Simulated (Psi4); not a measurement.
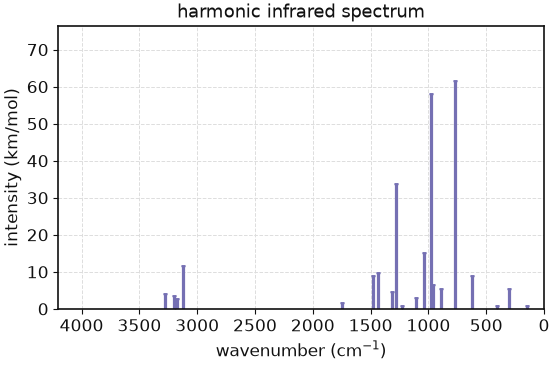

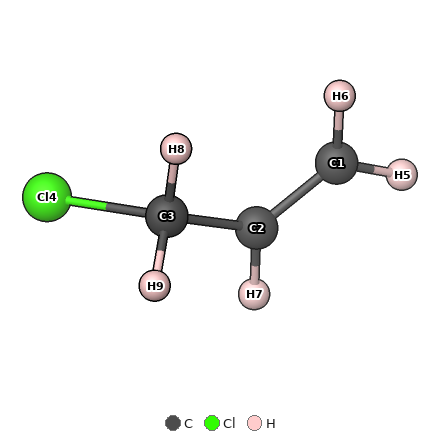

Infrared spectrum of C₃H₅Cl, SMILES C=CCCl. Unscaled harmonic wavenumbers and double-harmonic intensities, M06-2X/pcseg-1, Psi4, at a geometry relaxed at this level, isolated molecule.

Which lines are the most intense?

770.8 cm⁻¹ (61.2 km/mol), 981.0 cm⁻¹ (57.8 km/mol) and 1278.1 cm⁻¹ (33.3 km/mol).

Which is the highest mode?

3275.4 cm⁻¹ (3.8 km/mol).

List the modes.

```csv
cm⁻¹,km/mol
150.5,0.6
305.3,5.2
405.0,0.6
619.2,8.7
770.8,61.2
894.2,5.1
963.7,6.1
981.0,57.8
1039.1,14.9
1109.8,2.6
1230.9,0.6
1278.1,33.3
1316.3,4.3
1437.2,9.3
1478.4,8.7
1749.4,1.4
3122.8,11.2
3176.3,2.3
3189.3,0.6
3204.9,3.1
3275.4,3.8
```

Note: double-zeta basis; one conformer of a flexible molecule.

Run time: the Psi4 run behind this (9 atoms in its input) took 11 min of wall time on one thread of Intel Xeon at 2.6 GHz (Ice Lake). Command: `psi4 -n 1 calc.in calc.out`. The host was shared, so the time is rough.
